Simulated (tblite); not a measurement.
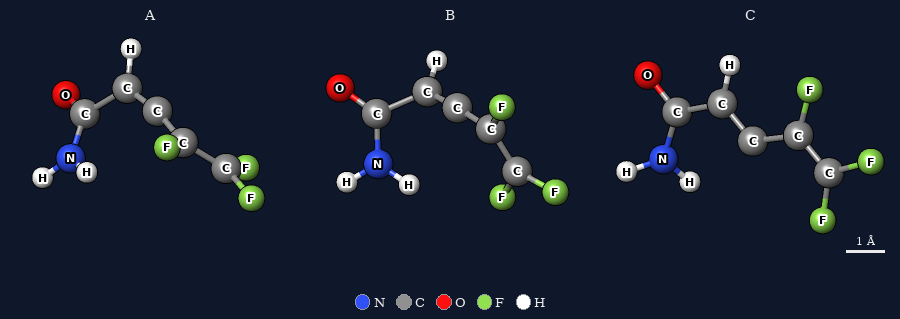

3 geometries from one relaxation of C$_{5}$H$_{3}$F$_{3}$NO (multiplicity 2), in shuffled order. A ball-and-stick model, seen at a tilt.

Computed with GFN2-xTB geometry optimisation, gas phase in tblite. 

Question: Put them in the order of the run, from the start to the converged end.

Answer: C, B, A. They are steps 0, 56, 184, at +40.0 kcal/mol, +2.81 kcal/mol relative to the last. The atom that moves furthest after the best rigid fit is an F atom (2.17 Å). Largest moves by element: F 2.17 Å, H 2.13 Å, O 1.21 Å, C 0.83 Å, N 0.79 Å. Near-neighbour distances that change, for instance: C–C 1.458 → 1.353 Å, C–O 1.275 → 1.205 Å, C–C 1.312 → 1.378 Å, C–N 1.407 → 1.345 Å. Bond angles that change, for instance: C–C–C 123.6° → 169.2°, N–C–C 123.5° → 114.1°, C–C–F 117.1° → 125.0°. Groups turn about C–N by about 50°. Over 184 geometry steps the energy falls by 40.0 kcal/mol. The run took 1.2 s on 1 thread of Arm Neoverse V1, on a shared host.
